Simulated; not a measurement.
# Short-range order in amorphous 50ZnO–25In₂O₃–25Ga₂O₃ (mol %)

Amorphous 50ZnO–25In₂O₃–25Ga₂O₃ (mol %) at 5.31 g/cm³. 84 atoms were held at 2600 K for 0.7 ps with the machine-learned potential MACE-MP-0b2 and cooled to 300 K within 2.7 ps, a quench that leaves the atoms little time to order. After that the atoms were relaxed with PBE in the fixed cell. g(r) compares the number of pairs at each distance with that of a uniform spread of atoms; distances are smeared by 0.07 Å. Other pairs aren't drawn.

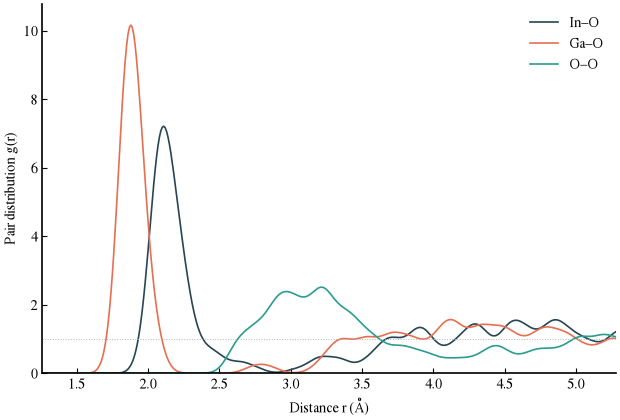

The In–O bonds average 2.20 Å, with a spread of 0.16 Å. Any cutoff between 2.77 and 3.04 Å counts the same neighbours: 5.08 for each In atom on average. The Ga–O bonds average 1.90 Å, with a spread of 0.06 Å, and no Ga–O pair lies between 2.07 and 2.73 Å, so neighbours can be counted without a choice of cutoff: 4.17 for each Ga atom on average. Beyond 5.3 Å, half the width of the box, the cell's own copies would show.

Values given without a source come from calculations.

The run (relaxation of atoms, PBE, ZnInGaO4, 84 atoms, k-mesh 1×1×1, cutoff 420 eV) took 2.4 min on 4 threads of Intel Xeon Platinum 8488C (Sapphire Rapids), shared host.
